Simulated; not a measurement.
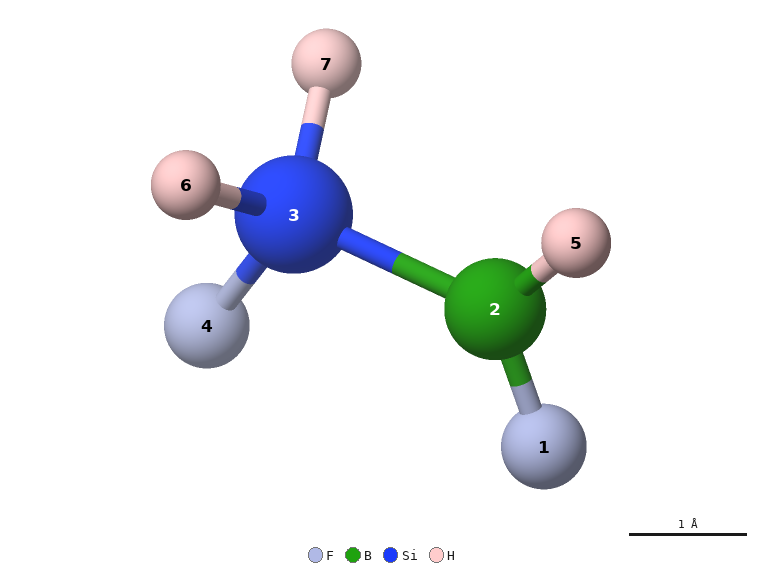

Numbered structure. The computed structure is the end point of a PBE0-D4/def2-TZVP optimisation. No frequency run is at hand to confirm it as a minimum.

Question: What is the geometry at B2?

Answer: B2 has 3 neighbours (F1 at 1.32, Si3 at 2.03, H5 at 1.20 Å); the arrangement is trigonal planar.

Question: How are the neighbours of atom 3 arranged?

Answer: Si3 has 4 neighbours (B2 at 2.03, F4 at 1.60, H6 at 1.49, H7 at 1.49 Å); the arrangement is tetrahedral.

Question: What is the dihedral angle F1–B2–Si3–F4?

Answer: 0° in size, that is syn (eclipsed).

Timing: the PBE0-D4/def2-TZVP relaxation behind this (7 atoms in its input) took 15 s of wall time on 2 threads of Arm Neoverse V2. The host was shared, so the time is rough. The program was a development build.
